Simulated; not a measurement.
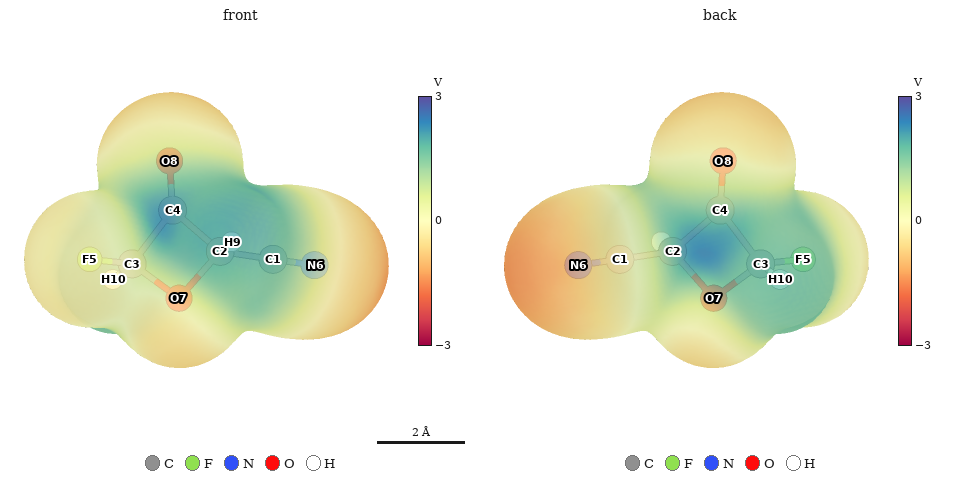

*C4H2FNO2. The electrostatic potential painted on the density surface at 0.002 e/bohr³, seen from the front and from behind; the colour scale runs from red (negative) to blue (positive).*

Geometry: B3LYP/def2-SVP.

Level of theory: isolated molecule in a Gaussian basis; Kohn-Sham density functional theory, functional PBE0.

Input file:

```
basis:
  gaussian: {orbitals: def2-SVPD}
crystal:
  periodic: [false, false, false]
  atoms:
    - {symbol: C, position_ang: [2.694418, 0.423277, -0.116719]}
    - {symbol: C, position_ang: [1.717440, 0.298059, 0.961112]}
    - {symbol: C, position_ang: [-0.239372, -0.529124, 0.925336]}
    - {symbol: C, position_ang: [0.296749, 0.908871, 0.716053]}
    - {symbol: F, position_ang: [-0.939353, -0.665381, 2.080087]}
    - {symbol: N, position_ang: [3.457920, 0.532807, -0.980997]}
    - {symbol: O, position_ang: [1.086576, -0.996107, 1.041369]}
    - {symbol: O, position_ang: [-0.146208, 1.980234, 0.478399]}
    - {symbol: H, position_ang: [2.170078, 0.606807, 1.921425]}
    - {symbol: H, position_ang: [-0.802808, -1.017180, 0.111144]}
hamiltonian: {xc: {name: PBE0}}
output: {forces: true, orbitals: {seedname: orbitals}}
```

Command:

```sh
dft run input.yaml --threads 2 --pin off --max-ram 5220MiB --events-out events.jsonl --progress --plain --runs-dir runs
```

Which sites attract a positive test charge, and which a negative one?

Answer. A positive charge is drawn to the negative regions and a negative charge to the positive ones. The most negative region (about −1.4 V) lies over N6, the most positive (about +2.3 V) over C3 and C4. N6 is a likely acceptor of a hydrogen bond.

The run behind this (10 atoms in its input) took 19 s (wall time) on 2 threads of Intel Xeon at 2.5 GHz (Skylake/Cascade Lake). The host was shared, so the time is rough. The program was a development build.
